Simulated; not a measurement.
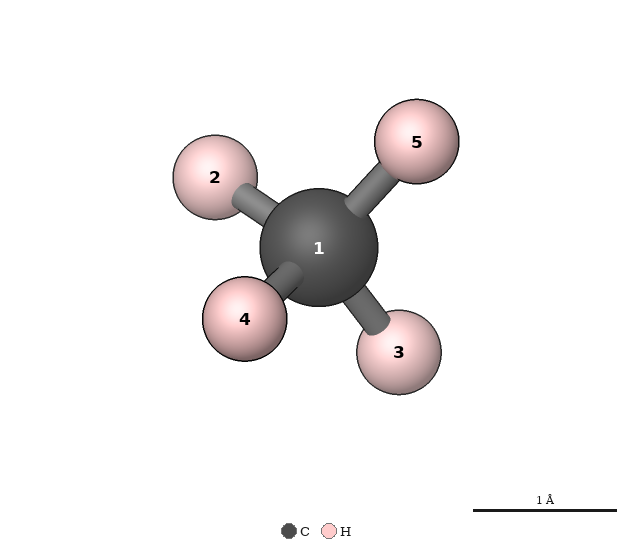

The view is orthographic, and the bar gives the scale. Computed geometry: PBE0-D4/def2-TZVP optimisation.

Reconstruct the coordinates (Å) as seen: x to the right, y up, z towards the viewer, origin at the mean of the atomic positions.

```xyz
5
CH4
C    0.00   0.00   0.00
H   -0.73   0.49  -0.65
H    0.56  -0.73  -0.58
H   -0.52  -0.50   0.82
H    0.69   0.74   0.41
```

Time and hardware: the PBE0-D4/def2-TZVP relaxation behind this (5 atoms in its input) took 0.6 s on 4 threads of AMD EPYC 7R13. The host was shared, so the time is rough. The program was a development build.
